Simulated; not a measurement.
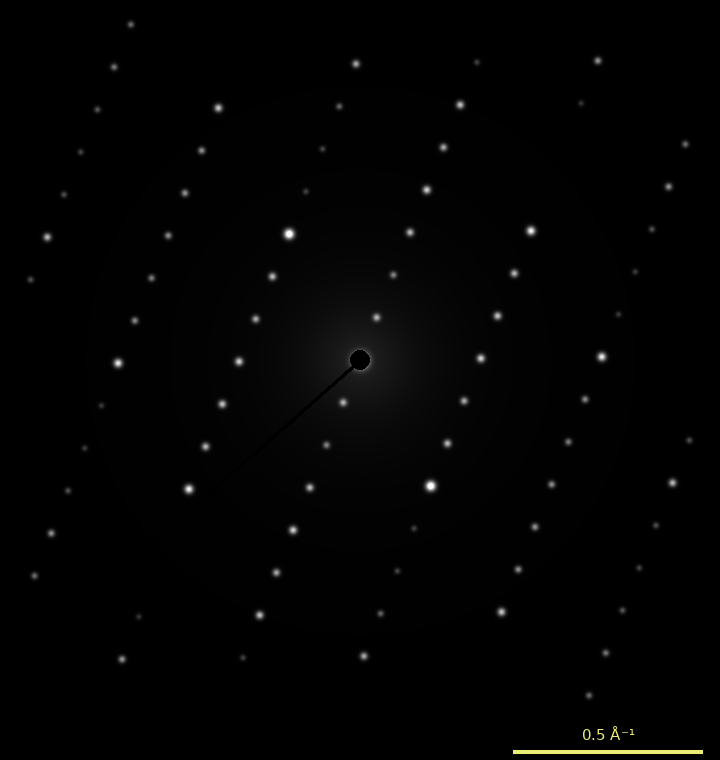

Computed electron diffraction pattern, 80 kV, single scattering only, B = 0.5 Å².

It belongs to AgBr₃, space group P-3m1 (No. 164), a = 3.883 Å, c = 8.242 Å (hexagonal axes). Structure: the geometry relaxed with the program, DFT, PAW plane waves, r2scan; the starting structure was generated, so it need not be a known form of this composition.

Which low-index zone axis gives this pattern?

The spots form a rectangular net whose two shortest vectors correspond to d = 8.24 Å and 3.36 Å, 90.0° apart. They index as 0 0 1 and 0 1 0, so the zone axis is ±[100] (or an equivalent direction of <100>).

Which reflections of this zone are missing, and why?

Reflections such as 0 1 5, 0 1 6, 0 2 -5 are allowed by the space group alone, but for these atoms absent or too weak to see.

List the strongest reflections.

Strongest reflections with d > 1.12 Å, one of each family (|F|² from tabulated Gaussian fits of the electron scattering factors, times a small damping for the curvature of the Ewald sphere):

```
   hkl  d (Å)  I (strongest = 100)
0 1 -2  2.606                  100
 0 1 4  1.757                   42
 0 2 2  1.557                   37
 0 1 1  3.114                   24
 0 0 4  2.060                   24
0 2 -4  1.303                   20
```

Cost: the run behind this (4 atoms in its input) took 1.7 min (wall time) on 2 threads (processor not recorded). Launch command: `dft run input.yaml --threads 2 --pin off --max-ram 2560MiB --backend cpu --events-out ev --progress --plain --runs-dir out`. The program was a development build.
